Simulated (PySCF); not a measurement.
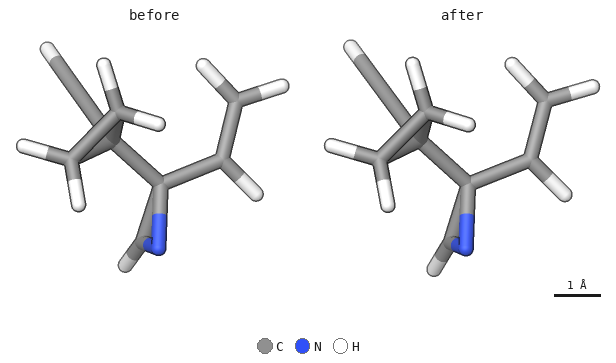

The structure of C9H9N before (left) and after (right) a relaxation, at one scale.

Style: stick. Shown at a tilt.

The start comes from GFN2-xTB.

Method: PBE0-D3(BJ)/def2-SVP geometry optimisation, gas phase in PySCF 2.14.0, density-fitted response routines. 

Question: What changed between the two?

Answer: The largest move after the best rigid fit is that of an H atom, 0.11 Å. Largest moves by element: H 0.11 Å, C 0.08 Å, N 0.02 Å. Some distances before and after: C–H 1.063 → 1.093 Å, C–H 1.049 → 1.074 Å, C–N 1.518 → 1.535 Å, C–C 1.198 → 1.212 Å. Bond angles that change, for instance: N–C–H 144.6° → 139.9°, C–C–H 147.9° → 151.4°. Over 5 geometry steps the energy falls by 2.30 kcal/mol. Largest force component: 1.1 eV/Å at the start, 0.019 eV/Å at the end. The run took of the order of 3 core-minutes on a shared host.
